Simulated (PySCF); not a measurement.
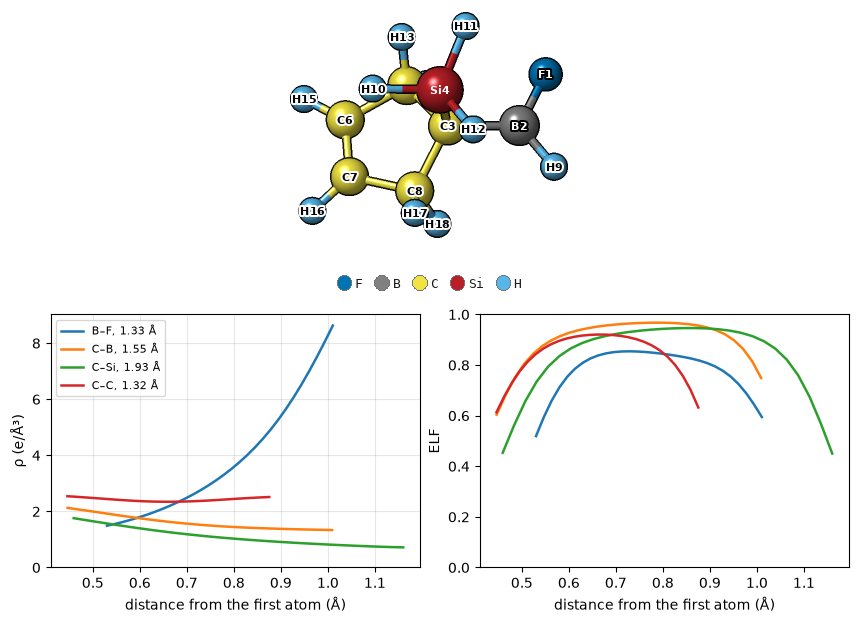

Figure. C5H10BFSi (SMILES FBC1([SiH3])CC=CC1). Electron density and ELF along straight lines between neighbouring atoms. The curves leave out the atomic cores. The structure is drawn too.

Geometry: GFN2-xTB.

Level of theory: PBE0/pcSseg-1, SCF density, gas phase, non-relativistic in PySCF.

```xyz
18

F     2.1933   -1.9470    0.0242
B     1.4927   -1.1512    0.8194
C     0.3819   -0.2546    0.2092
Si    1.3209    1.3367   -0.3613
C    -0.3446   -0.8241   -1.0356
C    -1.7164   -0.2330   -0.9417
C    -1.9425    0.3118    0.2406
C    -0.7617    0.1863    1.1534
H     1.8185   -1.1441    1.9500
H     0.3176    2.2183   -0.9598
H     2.3440    0.9871   -1.3472
H     1.9318    1.9905    0.7988
H     0.1526   -0.5730   -1.9751
H    -0.4089   -1.9172   -0.9921
H    -2.4149   -0.2974   -1.7589
H    -2.8599    0.7723    0.5666
H    -0.5474    1.1182    1.6818
H    -0.9657   -0.5731    1.9162
```

### What kind of bonding do the profiles show?

B–F (1.33 Å): ρ at the midpoint is about 2.2 e/Å³; the ELF peaks at about 0.85 between the atoms, as expected for a polar covalent bond.
C–B (1.55 Å): ρ is about 1.5 e/Å³ halfway; the ELF peaks at about 0.95 between the atoms; a shared electron pair.
C–Si (1.93 Å): ρ is about 0.85 e/Å³ halfway; the ELF peaks at about 0.95 between the atoms, as expected for a covalent bond.
C–C (1.32 Å): ρ at the midpoint is about 2.3 e/Å³; the ELF peaks at about 0.90 between the atoms; a multiple bond.

Cost: the PBE0/pcSseg-1 NMR shielding run behind this (18 atoms in its input) took 52 s on one thread of Intel Xeon Platinum 8259CL, with a peak memory of 0.9 GiB. The host was shared with other jobs.
